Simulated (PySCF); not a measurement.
**C2HF3: one change and its effect**

System: C2HF3 (Trifluoroethylene), SMILES FC=C(F)F.
Method of run A: GIAO WP04/pcSseg-2 NMR shielding, non-relativistic, gas phase (PySCF 2.14.0).

The geometry comes from this level: PBE0-D3(BJ)/def2-SVP. Text and figures count atoms from 1; the logs count them from 0 in places.

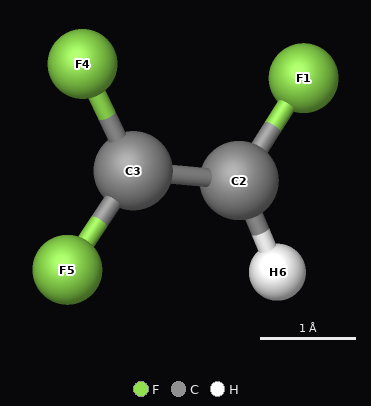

**Figure 1.** The structure as given in the input (ball-and-stick view, seen at an oblique angle; atoms are numbered from 1 in the order of the input).

**The input, run A**
```
{"job": {"kind": "nmr", "xc": "WP04", "basis": "pcSseg-2", "pop": false}, "charge": 0, "multiplicity": 1}
F      0.991124     1.461272     0.146510
C      0.671529     0.175365     0.066865
C     -0.593464    -0.213947    -0.061664
F     -1.621951     0.589229    -0.122968
F     -0.942292    -1.474319    -0.141393
H      1.495055    -0.537598     0.112650
```

The first line tells a small driver script what to run in PySCF; the rest is the geometry in Å.

Launched with:
```bash
OMP_NUM_THREADS=1 python <driver script> task.json out
```

Hardware: 1 CPU thread, shared host.

**Output (run A)**
```
coarse grid: 6056 points
cycle   1  E = -383.0954581465  dE =  8.514e-01  |g| = 1.158e+00  |ddm| = 1.790e+00
cycle   2  E = -382.7057564328  dE =  3.897e-01  |g| = 1.972e+00  |ddm| = 1.255e+00
cycle   3  E = -383.2686025093  dE = -5.628e-01  |g| = 1.837e-01  |ddm| = 9.361e-01
cycle   4  E = -383.2739703354  dE = -5.368e-03  |g| = 8.990e-02  |ddm| = 1.407e-01
cycle   5  E = -383.2751500052  dE = -1.180e-03  |g| = 3.042e-02  |ddm| = 5.685e-02
cycle   6  E = -383.2753360360  dE = -1.860e-04  |g| = 9.495e-03  |ddm| = 2.302e-02
cycle   7  E = -383.2753550908  dE = -1.905e-05  |g| = 2.633e-03  |ddm| = 6.399e-03
cycle   8  E = -383.2753563234  dE = -1.233e-06  |g| = 3.370e-04  |ddm| = 1.535e-03
final grid: 62600 points
cycle   9  E = -383.2676045267  dE = -1.031e-04  |g| = 4.868e-03  |ddm| = 3.158e-02
cycle  10  E = -383.2675988832  dE =  5.644e-06  |g| = 7.750e-03  |ddm| = 5.235e-03
cycle  11  E = -383.2676084601  dE = -9.577e-06  |g| = 5.956e-04  |ddm| = 3.264e-03
cycle  12  E = -383.2676085037  dE = -4.354e-08  |g| = 3.014e-04  |ddm| = 5.378e-04
cycle  13  E = -383.2676085183  dE = -1.461e-08  |g| = 1.558e-04  |ddm| = 2.544e-04
cycle  14  E = -383.2676085238  dE = -5.514e-09  |g| = 2.603e-05  |ddm| = 1.085e-04
cycle  15  E = -383.2676085239  dE = -1.310e-10  |g| = 1.051e-05  |ddm| = 1.744e-05
converged SCF energy = -383.2676085239

GIAO shielding tensors (ppm)
atom      isotropic    diamagn.    paramagn.     s11        s22        s33       span
  0 F      373.903     468.661     -94.758    314.910    369.647    437.153    122.243
  1 C       40.971     249.476    -208.505    -15.940     58.064     80.789     96.729
  2 C       -0.540     251.616    -252.156    -73.501     26.165     45.716    119.216
  3 F      272.950     469.622    -196.671    239.239    289.689    289.922     50.683
  4 F      301.731     469.712    -167.981    268.404    301.774    335.016     66.612
  5 H       25.089      29.339      -4.250     22.997     23.399     28.870      5.873
```

Run B used a changed input.

**The two runs side by side**

```tsv
quantity	run A	run B
outcome	converged	converged
total energy (hartree)	−383.267609	−376.340543
HOMO (eV)	−8.90	−9.43
LUMO (eV)	−2.02	2.36
dipole moment (D)	1.38	1.25
shielding of F1 (ppm)	373.9	393.0
shielding of C2 (ppm)	41.0	56.3
shielding of C3 (ppm)	−0.5	13.5
shielding of F4 (ppm)	273.0	279.4
shielding of F5 (ppm)	301.7	309.8
shielding of H6 (ppm)	25.1	24.7
SCF iterations	15	14
basis functions	194	194
wall time (shared host)	18 s	22 s
```

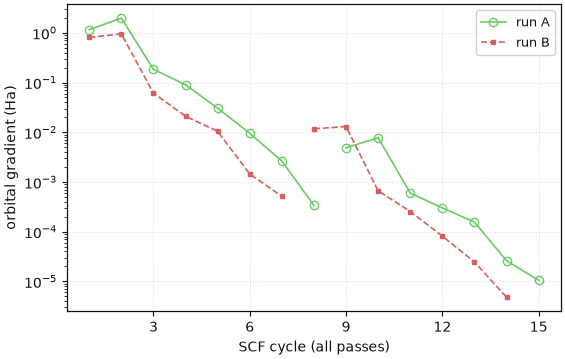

**Figure 2.** Convergence of the two runs: orbital gradient against the SCF cycle. A break in a curve parts two SCF passes (coarse and final grid). Run A takes 15 cycles in all, and run B takes 14.

What was changed in the input?

The change (lines with − go, lines with + come):
```diff
-"xc": "WP04"
+"xc": "wB97X-D"
```

The total energies belong to different methods, so their difference says nothing on which is more stable or more accurate. The HOMO goes from −8.90 to −9.43 eV. The LUMO goes from −2.02 to 2.36 eV. The dipole moment goes from 1.38 to 1.25 D. Of all shieldings, the largest change is that of F1, by +19.1 ppm. The functional changes from WP04 to wB97X-D. Exact exchange removes part of the self-interaction error of semilocal functionals, which pushes filled and empty levels apart. The SCF takes 14 iterations against 15.

**Output (run B)**
```
coarse grid: 6056 points
cycle   1  E = -376.2360975159  dE =  9.008e-01  |g| = 8.062e-01  |ddm| = 1.772e+00
cycle   2  E = -376.2126472124  dE =  2.345e-02  |g| = 9.532e-01  |ddm| = 6.982e-01
cycle   3  E = -376.3424713526  dE = -1.298e-01  |g| = 6.106e-02  |ddm| = 3.712e-01
cycle   4  E = -376.3429260892  dE = -4.547e-04  |g| = 2.099e-02  |ddm| = 3.192e-02
cycle   5  E = -376.3429884590  dE = -6.237e-05  |g| = 1.043e-02  |ddm| = 1.612e-02
cycle   6  E = -376.3430042626  dE = -1.580e-05  |g| = 1.444e-03  |ddm| = 4.646e-03
cycle   7  E = -376.3430047801  dE = -5.175e-07  |g| = 5.124e-04  |ddm| = 1.705e-03
final grid: 62600 points
cycle   8  E = -376.3405245288  dE = -1.433e-04  |g| = 1.172e-02  |ddm| = 3.196e-02
cycle   9  E = -376.3405205372  dE =  3.992e-06  |g| = 1.302e-02  |ddm| = 8.622e-03
cycle  10  E = -376.3405424070  dE = -2.187e-05  |g| = 6.623e-04  |ddm| = 4.370e-03
cycle  11  E = -376.3405424945  dE = -8.751e-08  |g| = 2.548e-04  |ddm| = 4.854e-04
cycle  12  E = -376.3405425086  dE = -1.406e-08  |g| = 8.167e-05  |ddm| = 2.027e-04
cycle  13  E = -376.3405425099  dE = -1.330e-09  |g| = 2.463e-05  |ddm| = 5.286e-05
cycle  14  E = -376.3405425101  dE = -2.485e-10  |g| = 4.784e-06  |ddm| = 3.240e-05
converged SCF energy = -376.3405425101

GIAO shielding tensors (ppm)
atom      isotropic    diamagn.    paramagn.     s11        s22        s33       span
  0 F      393.043     465.298     -72.254    317.079    400.888    461.163    144.084
  1 C       56.306     249.453    -193.147      0.431     76.132     92.355     91.924
  2 C       13.526     251.555    -238.030    -63.599     45.886     58.289    121.889
  3 F      279.403     466.405    -187.001    245.358    289.166    303.686     58.328
  4 F      309.769     466.415    -156.645    278.374    306.981    343.952     65.578
  5 H       24.744      29.259      -4.514     22.582     23.158     28.494      5.911
```

Hardware for the timed runs behind this: one thread of Arm Neoverse N1. The machines were shared with other jobs.
